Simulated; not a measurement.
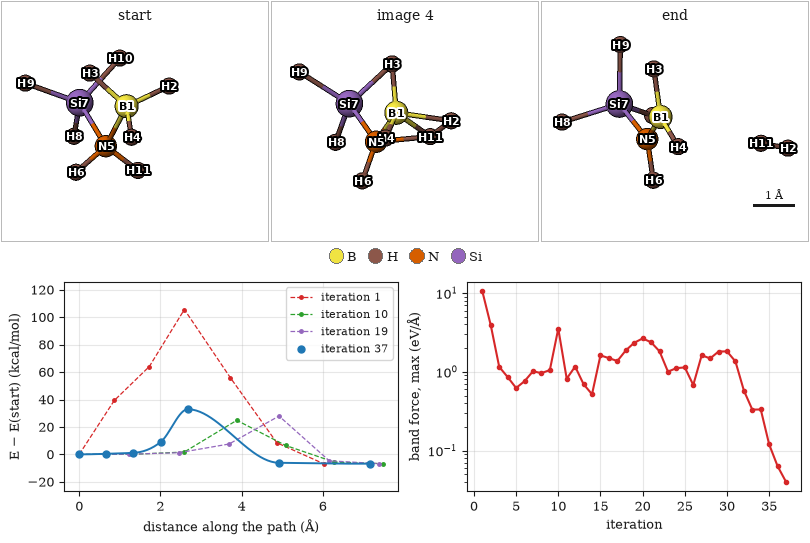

NEB run on BSiNH₈. Images are numbered from 0 (start) to 6 (end). The plot follows the band through its iterations. The picture is a ball-and-stick view, seen from a free direction.

These are results of RKS BLYP-D4/6-31G* in the program, not measurements. Run with 5 movable images; climbing image; force threshold 0.05 eV/Å; iteration limit 60; starting path through a guess of the saddle point.

> Judge this run.

The result is final at these settings. The band converged in 37 iterations. The largest component of the band force went from 11 to 0.04 eV/Å. The climbing image converged on the top of the path. Its vibrational analysis gives one imaginary mode (1328i cm⁻¹), as a transition state must have. The first iteration put the highest image at 105.6 kcal/mol. The energy climbs by 32.9 kcal/mol to image 4 and then falls by 39.7 kcal/mol, so the end point sits at −6.8 kcal/mol.

Cost: 7.2 min on 1 thread of Intel(R) Xeon(R) Platinum 8259CL CPU @ 2.50GHz (Skylake/Cascade Lake) (shared host), peak memory 0.14 GiB.
